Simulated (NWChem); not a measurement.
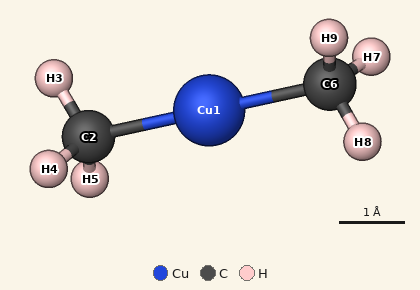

**Figure 1.** The input geometry (ball-and-stick view, seen at a tilt; atoms are numbered from 1 in the order of the input). Sticks mark near contacts. Bond lengths as drawn: C–Cu 2.05 Å and C–H 1.10 Å.

C2H6Cu: energy and gradient calculation (part 1 of 2)

The run: energy and gradient calculation of C2H6Cu, multiplicity 2. Method and program: B3LYP/6-31G*, UKS (NWChem 7.3.0).

The run did not end well. The geometry comes from this level: GFN2-xTB.

### The program's output
```
Northwest Computational Chemistry Package (NWChem) 7.3.0
             --------------------------------------------------------

           Job information
           ---------------

    nwchem branch   = 7.3.0
    use scalapack   = T
    input           = a.nw
    prefix          = a.
    data base       = ./a.db
    status          = startup
    nproc           =        1

           Memory information
           ------------------

    heap     =     28835834 doubles =      220.0 Mbytes
    stack    =    115343359 doubles =      880.0 Mbytes
    global   =    144179200 doubles =     1100.0 Mbytes (distinct from heap & stack)
    total    =    288358393 doubles =     2200.0 Mbytes
    verify   = yes
    hardfail = no

           Directory information
           ---------------------

  0 permanent = .
  0 scratch   = .

                                NWChem Input Module
                                -------------------

                                   C2H6Cu B3LYP
                                   ------------

 Scaling coordinates for geometry "geometry" by  1.889725989
 (inverse scale =  0.529177249)

                             Geometry "geometry" -> ""
                             -------------------------

 Output coordinates in angstroms (scale by  1.889725989 to convert to a.u.)

  No.       Tag          Charge          X              Y              Z
 ---- ---------------- ---------- -------------- -------------- --------------
    1 Cu                  29.0000    -0.00038000    -0.00018000     0.00011000
    2 C                    6.0000    -0.00348000    -0.01427000     2.04601000
    3 H                    1.0000    -0.43741000     0.90154000     2.46553000
    4 H                    1.0000     1.00777000    -0.10261000     2.46119000
    5 H                    1.0000    -0.58311000    -0.85213000     2.45197000
    6 C                    6.0000     0.00342000     0.01432000    -2.04594000
    7 H                    1.0000    -1.01157000     0.01938000    -2.46145000
    8 H                    1.0000     0.51181000    -0.86246000    -2.46515000
    9 H                    1.0000     0.51294000     0.89643000    -2.45226000

      Atomic Mass
      -----------

      Cu                62.929800
      C                 12.000000
      H                  1.007825

 Effective nuclear repulsion energy (a.u.)     153.4907147136

            Nuclear Dipole moment (a.u.)
            ----------------------------
        X                 Y               Z
 ---------------- ---------------- ----------------
    -0.0206924996    -0.0090139930     0.0065006574

            XYZ format geometry
            -------------------
     9
 geometry
 Cu                   -0.00038000    -0.00018000     0.00011000
 C                    -0.00348000    -0.01427000     2.04601000
 H                    -0.43741000     0.90154000     2.46553000
 H                     1.00777000    -0.10261000     2.46119000
 H                    -0.58311000    -0.85213000     2.45197000
 C                     0.00342000     0.01432000    -2.04594000
 H                    -1.01157000     0.01938000    -2.46145000
 H                     0.51181000    -0.86246000    -2.46515000
 H                     0.51294000     0.89643000    -2.45226000

 ==============================================================================
                                internuclear distances
 ------------------------------------------------------------------------------
       center one      |      center two      | atomic units |  angstroms
 ------------------------------------------------------------------------------
    2 C                |   1 Cu               |     3.86629  |     2.04595
    3 H                |   2 C                |     2.07268  |     1.09681
    4 H                |   2 C                |     2.07251  |     1.09672
    5 H                |   2 C                |     2.07249  |     1.09672
    6 C                |   1 Cu               |     3.86658  |     2.04610
    7 H                |   6 C                |     2.07257  |     1.09676
    8 H                |   6 C                |     2.07263  |     1.09679
    9 H                |   6 C                |     2.07253  |     1.09673
 ------------------------------------------------------------------------------
                         number of included internuclear distances:          8
 ==============================================================================

 ==============================================================================
                                 internuclear angles
 ------------------------------------------------------------------------------
        center 1       |       center 2       |       center 3       |  degrees
 ------------------------------------------------------------------------------
    2 C                |   1 Cu               |   6 C                |   179.98
    1 Cu               |   2 C                |   3 H                |   112.17
    1 Cu               |   2 C                |   4 H                |   112.19
    1 Cu               |   2 C                |   5 H                |   112.10
    3 H                |   2 C                |   4 H                |   106.69
    3 H                |   2 C                |   5 H                |   106.69
    4 H                |   2 C                |   5 H                |   106.60
    1 Cu               |   6 C                |   7 H                |   112.16
    1 Cu               |   6 C                |   8 H                |   112.17
    1 Cu               |   6 C                |   9 H                |   112.15
    7 H                |   6 C                |   8 H                |   106.73
    7 H                |   6 C                |   9 H                |   106.61
    8 H                |   6 C                |   9 H                |   106.62
 ------------------------------------------------------------------------------
                            number of included internuclear angles:         13
 ==============================================================================

 Summary of "ao basis" -> "" (cartesian)
 ------------------------------------------------------------------------------
       Tag                 Description            Shells   Functions and Types
 ---------------- ------------------------------  ------  ---------------------
 *                           6-31G*                   on all atoms

                                 NWChem DFT Module
                                 -----------------

                                   C2H6Cu B3LYP

                      Basis "ao basis" -> "ao basis" (cartesian)
                      -----
  [basis functions not shown]

 Summary of "ao basis" -> "ao basis" (cartesian)
 ------------------------------------------------------------------------------
       Tag                 Description            Shells   Functions and Types
 ---------------- ------------------------------  ------  ---------------------
 Cu                          6-31G*                 12       39   5s4p2d1f
 C                           6-31G*                  6       15   3s2p1d
 H                           6-31G*                  2        2   2s

 Summary of "ao basis" -> "ao basis" (cartesian)
 ------------------------------------------------------------------------------
       Tag                 Description            Shells   Functions and Types
 ---------------- ------------------------------  ------  ---------------------
 Cu                          6-31G*                 12       39   5s4p2d1f
 C                           6-31G*                  6       15   3s2p1d
 H                           6-31G*                  2        2   2s

  Caching 1-el integrals
  itol2e modified to match energy
  convergence criterion.
  tol_rho modified to match energy
  convergence criterion.

            General Information
            -------------------
          SCF calculation type: DFT
          Wavefunction type:  spin polarized.
          No. of atoms     :     9
          No. of electrons :    47
           Alpha electrons :    24
            Beta electrons :    23
          Charge           :     0
          Spin multiplicity:     2
          Use of symmetry is: off; symmetry adaption is: off
          Maximum number of iterations: 100
          AO basis - number of functions:    81
                     number of shells:    36
          Convergence on energy requested:  1.00D-08
          Convergence on density requested:  1.00D-05
          Convergence on gradient requested:  5.00D-04

              XC Information
              --------------
                         B3LYP Method XC Potential
                     Hartree-Fock (Exact) Exchange  0.200
                        Slater Exchange Functional  0.800 local
                    Becke 1988 Exchange Functional  0.720 non-local
              Lee-Yang-Parr Correlation Functional  0.810
                  VWN I RPA Correlation Functional  0.190 local

             Grid Information
             ----------------
          Grid used for XC integration:  xfine
          Radial quadrature: Mura-Knowles
          Angular quadrature: Lebedev.
          Tag              B.-S. Rad. Rad. Pts. Rad. Cut. Ang. Pts.
          ---              ---------- --------- --------- ---------
          Cu                  1.35      160           9.0      1454
          C                   0.70      100          12.0      1454
          H                   0.35      100          13.0      1202
          Grid pruning is: on
          Number of quadrature shells:   960
          Spatial weights used:  Erf1

          Convergence Information
          -----------------------
          Convergence aids based upon iterative change in
          total energy or number of iterations.
          Levelshifting, if invoked, occurs when the
          HOMO/LUMO gap drops below (HL_TOL):  1.00D-02
          DIIS, if invoked, will attempt to extrapolate
          using up to (NFOCK): 10 stored Fock matrices.

                    Damping( 0%)  Levelshifting(0.5)       DIIS
                  --------------- ------------------- ---------------
          dE  on:    start            ASAP                start
          dE off:    2 iters        100 iters           100 iters

      Screening Tolerance Information
      -------------------------------
          Density screening/tol_rho:  1.00D-11
          AO Gaussian exp screening on grid/accAOfunc:  18
          CD Gaussian exp screening on grid/accCDfunc:  20
          XC Gaussian exp screening on grid/accXCfunc:  20
          Schwarz screening/accCoul:  1.00D-09

      Superposition of Atomic Density Guess
      -------------------------------------

 Sum of atomic energies:       -1716.95760981

      Non-variational initial energy
      ------------------------------

 Total energy =   -1717.751663
 1-e energy   =   -2692.882395
 2-e energy   =     821.640017
 HOMO         =      -0.287149
 LUMO         =       0.001461

   Time after variat. SCF:      0.7

     ---------------------------------------------
      Total Density - Mulliken Population Analysis
     ---------------------------------------------

    Atom       Charge   Shell Charges
 -----------   ------   -------------------------------------------------------
    1 Cu  29    29.00   2.00  2.00  6.00  2.00  6.00  0.59  0.06  0.35  0.07  6.67  3.24  0.01
    2 C    6     6.76   2.00  0.70  1.88  0.77  1.37  0.03
    3 H    1     0.75   0.46  0.29
    4 H    1     0.75   0.46  0.29
    5 H    1     0.75   0.46  0.29
    6 C    6     6.76   2.00  0.70  1.88  0.77  1.37  0.03
    7 H    1     0.75   0.46  0.29
    8 H    1     0.75   0.46  0.29
    9 H    1     0.75   0.46  0.29

     --------------------------------------------
      Spin Density - Mulliken Population Analysis
     --------------------------------------------
```

The NWChem run behind this (9 atoms in its input) was stopped at its time limit after 6.4 min of wall time on one thread of AMD EPYC 7R43 (Zen 3). The command was `nwchem a.nw > a.out`. The host was shared, so the time is rough.
